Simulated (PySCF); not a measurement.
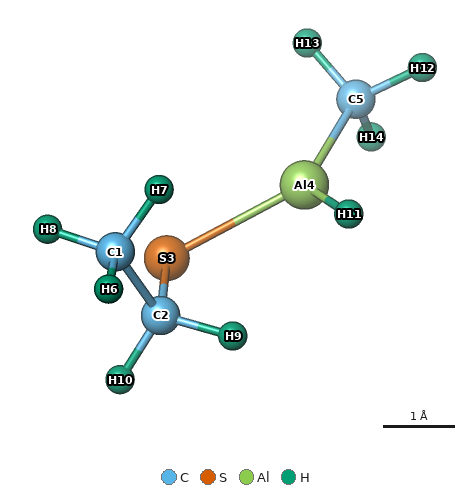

The starting structure (ball-and-stick view, seen at a tilt; atoms are numbered from 1 in the order of the input). Sticks mark near contacts. Bond lengths as drawn: Al–C 1.95 Å, Al–H 1.56 Å, Al–S 2.24 Å, C–C 1.50 Å, C–H 1.06 to 1.12 Å and C–S 1.83 Å.

## Geometry relaxation, with input and output: C3H9AlS

System: C3H9AlS.
Method: PBE0-D3(BJ)/def2-SVP geometry optimisation, gas phase (PySCF 2.14.0).

It belongs to a series of runs on one base structure; here: H on Al replaced by CH3.

Input:
```
{"job": {"xc": "PBE0", "basis": "def2-SVP", "d3": "d3bj", "grid": 1, "shake": 0.01, "kind": "geom"}, "charge": 0, "multiplicity": 1}
C     -2.366690    -0.150290    -0.113190
C     -1.641380    -0.284090     1.187470
S     -0.127230    -1.293260     0.966260
Al     1.268720     0.362550     0.389690
C      3.114220     0.038820    -0.145850
H     -3.318840     0.425350     0.046200
H     -1.767280     0.423630    -0.836010
H     -2.605630    -1.093600    -0.544600
H     -1.351750     0.705710     1.606740
H     -2.233800    -0.812120     1.941180
H      0.534980     1.737000     0.497240
H      3.634820     0.963790    -0.435060
H      3.168070    -0.651280    -0.979400
H      3.684630    -0.387290     0.691580
```

The first line tells a small driver script what to run in PySCF; the rest is the geometry in Å.

Machine: 1 CPU thread, shared host.

Command:
```bash
OMP_NUM_THREADS=1 python <driver script> task.json out
```

Output:
```
step   0  E = -759.71317557  max force = 0.036561
step   1  E = -759.71714526  max force = 0.004899
step   2  E = -759.71728332  max force = 0.001131
step   3  E = -759.71731127  max force = 0.000684
step   4  E = -759.71731645  max force = 0.000298
optimisation converged
```

Trajectory as extended XYZ (Å, eV, eV/Å), 5 frames, from step=0 to step=4:
```
14
Properties=species:S:1:pos:R:3:forces:R:3 step=0 energy=-20672.84848
C    -2.3667   -0.1503   -0.1132   -0.7892   1.8801   0.3558
C    -1.6414   -0.2841    1.1875    0.5979   0.2194   0.2669
S    -0.1272   -1.2933    0.9663    0.7930   0.3454  -0.0669
Al    1.2687    0.3625    0.3897   -0.3490  -0.8556   0.1608
C     3.1142    0.0388   -0.1459   -0.0833   0.5043   0.4789
H    -3.3188    0.4254    0.0462    0.4640  -0.3715  -0.1804
H    -1.7673    0.4236   -0.8360    0.0213  -0.0317  -0.0513
H    -2.6056   -1.0936   -0.5446   -0.2725  -1.1775  -0.5056
H    -1.3518    0.7057    1.6067   -0.2455  -0.3630  -0.1375
H    -2.2338   -0.8121    1.9412   -0.1465  -0.0414   0.1368
H     0.5350    1.7370    0.4972   -0.0755   0.4535  -0.0025
H     3.6348    0.9638   -0.4351   -0.0449   0.0747  -0.0587
H     3.1681   -0.6513   -0.9794    0.0764  -0.4674  -0.4510
H     3.6846   -0.3873    0.6916    0.0537  -0.1692   0.0548
14
Properties=species:S:1:pos:R:3:forces:R:3 step=1 energy=-20672.95651
C    -2.4428   -0.1461   -0.1159   -0.0094  -0.2519  -0.0549
C    -1.6325   -0.3010    1.1536    0.0638  -0.0845  -0.0256
S    -0.0407   -1.2014    0.9059   -0.0619   0.0778  -0.0349
Al    1.3097    0.4415    0.3893   -0.1436  -0.0561   0.0288
C     3.1514    0.0316   -0.1008    0.0246  -0.0360  -0.0779
H    -3.4126    0.3207    0.1115   -0.0658   0.0563  -0.0081
H    -1.9215    0.4875   -0.8484    0.0182   0.0128  -0.0279
H    -2.6410   -1.1255   -0.5894    0.0643   0.1579   0.0631
H    -1.4274    0.6808    1.6022    0.0197   0.0275   0.0635
H    -2.1838   -0.8960    1.8975    0.0231   0.0236   0.0121
H     0.6377    1.8848    0.4715    0.0743   0.0110  -0.0188
H     3.7118    0.9315   -0.3973    0.0143   0.0159  -0.0190
H     3.1886   -0.6842   -0.9432   -0.0068   0.0663   0.0953
H     3.6951   -0.4343    0.7380   -0.0148  -0.0205   0.0043
14
Properties=species:S:1:pos:R:3:forces:R:3 step=2 energy=-20672.96026
C    -2.4408   -0.1466   -0.1139   -0.0435  -0.0230   0.0130
C    -1.6307   -0.3023    1.1563    0.0284  -0.0132  -0.0104
S    -0.0432   -1.1943    0.8921    0.0126   0.0187  -0.0172
Al    1.3014    0.4509    0.3793   -0.0582  -0.0487   0.0184
C     3.1440    0.0280   -0.0986    0.0222   0.0409  -0.0123
H    -3.4160    0.3179    0.1076    0.0111   0.0072  -0.0130
H    -1.9181    0.4911   -0.8434    0.0033   0.0029  -0.0013
H    -2.6274   -1.1214   -0.5905    0.0189   0.0165   0.0084
H    -1.4248    0.6763    1.6157   -0.0147  -0.0053   0.0092
H    -2.1749   -0.9033    1.8999   -0.0088   0.0111   0.0078
H     0.6518    1.9030    0.4553    0.0370   0.0119  -0.0101
H     3.7148    0.9224   -0.3951    0.0020  -0.0088  -0.0019
H     3.1799   -0.6892   -0.9354   -0.0006  -0.0043   0.0047
H     3.6761   -0.4424    0.7452   -0.0096  -0.0060   0.0045
14
Properties=species:S:1:pos:R:3:forces:R:3 step=3 energy=-20672.96102
C    -2.4474   -0.1442   -0.1105   -0.0073   0.0352   0.0081
C    -1.6336   -0.3026    1.1572    0.0013   0.0064   0.0004
S    -0.0471   -1.1916    0.8818    0.0100  -0.0028   0.0008
Al    1.3017    0.4485    0.3704   -0.0139  -0.0073   0.0082
C     3.1479    0.0261   -0.0970    0.0011   0.0196   0.0042
H    -3.4236    0.3189    0.1099    0.0128  -0.0049   0.0016
H    -1.9253    0.4967   -0.8380   -0.0023  -0.0012   0.0019
H    -2.6282   -1.1172   -0.5895   -0.0054  -0.0246  -0.0130
H    -1.4295    0.6738    1.6221   -0.0034  -0.0033  -0.0046
H    -2.1753   -0.9063    1.9005   -0.0010  -0.0027   0.0026
H     0.6698    1.9081    0.4385    0.0096   0.0103  -0.0032
H     3.7226    0.9182   -0.3924   -0.0062  -0.0058   0.0034
H     3.1881   -0.6940   -0.9304    0.0057  -0.0172  -0.0133
H     3.6719   -0.4442    0.7521   -0.0011  -0.0017   0.0028
14
Properties=species:S:1:pos:R:3:forces:R:3 step=4 energy=-20672.96116
C    -2.4499   -0.1423   -0.1096    0.0064   0.0153   0.0007
C    -1.6337   -0.3022    1.1565   -0.0066   0.0004   0.0024
S    -0.0463   -1.1883    0.8776    0.0025   0.0008   0.0023
Al    1.3022    0.4518    0.3673    0.0014  -0.0034   0.0019
C     3.1480    0.0222   -0.0957   -0.0036   0.0012  -0.0027
H    -3.4260    0.3185    0.1136    0.0000  -0.0019   0.0031
H    -1.9302    0.5015   -0.8363   -0.0009  -0.0008   0.0009
H    -2.6292   -1.1148   -0.5912   -0.0050  -0.0091  -0.0045
H    -1.4313    0.6734    1.6235    0.0006   0.0011  -0.0032
H    -2.1734   -0.9084    1.8994   -0.0006  -0.0008  -0.0013
H     0.6793    1.9158    0.4316    0.0023   0.0008  -0.0001
H     3.7262    0.9116   -0.3912    0.0003  -0.0003   0.0008
H     3.1888   -0.7007   -0.9273    0.0030  -0.0043  -0.0017
H     3.6676   -0.4480    0.7563    0.0002   0.0010   0.0015
```

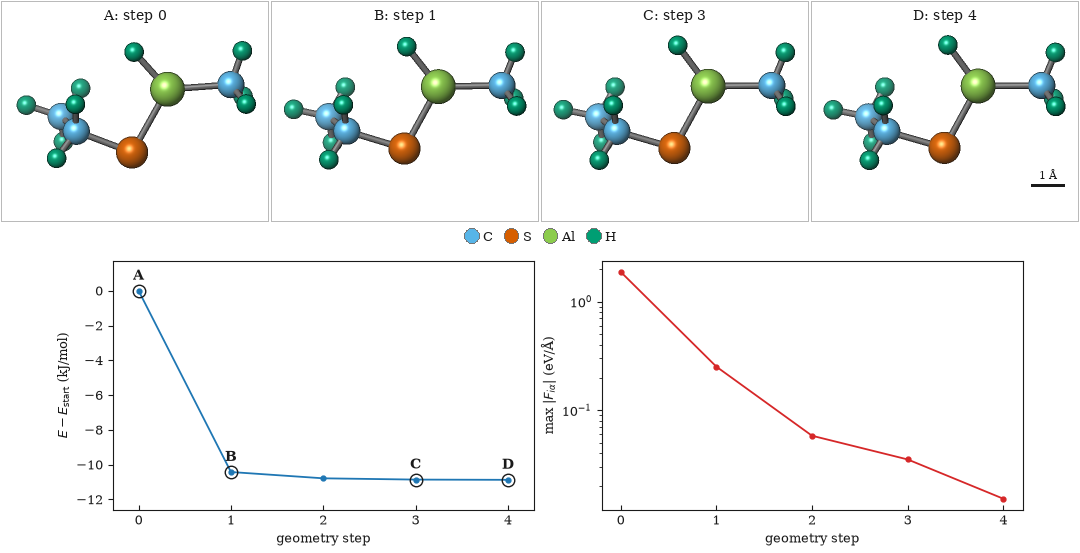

Frames of the relaxation (ball-and-stick view, seen at a tilt) above the curves, on which the letters mark them (steps are counted from 0).

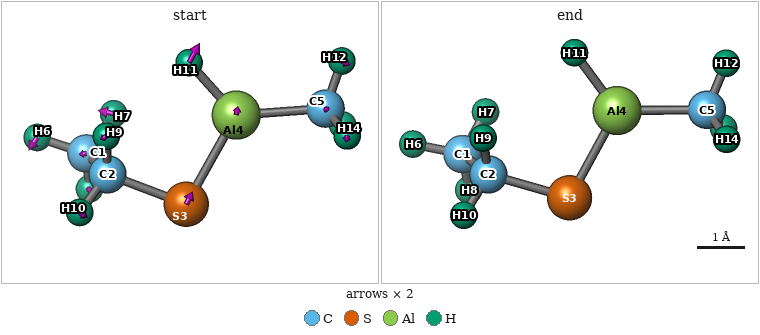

Before (left) and after (right) the relaxation, at one scale (ball-and-stick view, seen at a tilt). The pink arrows give the displacements, magnified 2 times. H11 moves most after the best rigid fit: 0.25 Å. By element the largest moves are H 0.25 Å, S 0.16 Å, Al 0.10 Å, C 0.09 Å. Among the contacts that change: S3–Al4 2.241 → 2.184 Å, C1–H8 1.064 → 1.100 Å, Al4–H11 1.562 → 1.592 Å, C1–H6 1.124 → 1.102 Å. Among the angles that change: S3–Al4–H11 109.9° → 116.1°, S3–Al4–C5 122.5° → 118.3°, C2–S3–Al4 98.0° → 101.9°. After 4 geometry steps the energy has fallen by 10.9 kJ/mol. The largest force component goes from 1.9 to 0.015 eV/Å. (Atoms are counted from 1 in the order of the input.)

Key numbers:

| quantity | value |
| --- | --- |
| outcome | converged |
| total energy | −759.717316 hartree |
| dipole moment | 0.96 D |
| point group | C1 |
| wall time | 41 s |
| peak memory | 0.51 GiB |

Hardware used: one thread of Arm Neoverse N1. The machine was shared with other jobs.
